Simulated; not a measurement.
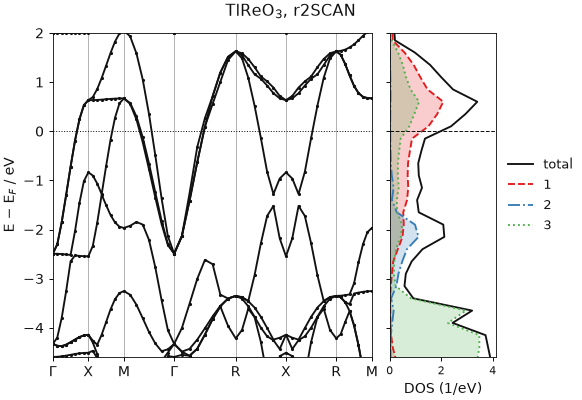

Band structure and density of states. Energies are counted from the Fermi level. The path runs straight from each named point to the next. The partial curves are projected on Löwdin-orthogonalised atomic shells.

Structure: TlReO3, space group Pm-3m (No. 221), 5 atoms in the cell, a structure borrowed from another compound.

Level of theory: DFT with r2SCAN, PAW plane waves, spin-polarised, 6×6×6 k mesh.

Question: The numbered curves are projections. Which is which? The candidates: O 2p, Re 5d, Tl 6s.

Answer: 1 is Re 5d; 2 is Tl 6s; 3 is O 2p.

Question: Does this material conduct, going by its bands?

Answer: A metal: 3 bands cross the Fermi level along this path.

The structure was built from a prototype or by substitution, so it need not be a known phase. Some starting moments didn't survive the run. The cell is at 17 GPa in this functional. Spin-orbit coupling is left out, which matters for Tl and Re.

The run behind this (5 atoms in its input) took 85 s of wall time on one thread (processor not recorded). The program was a development build.
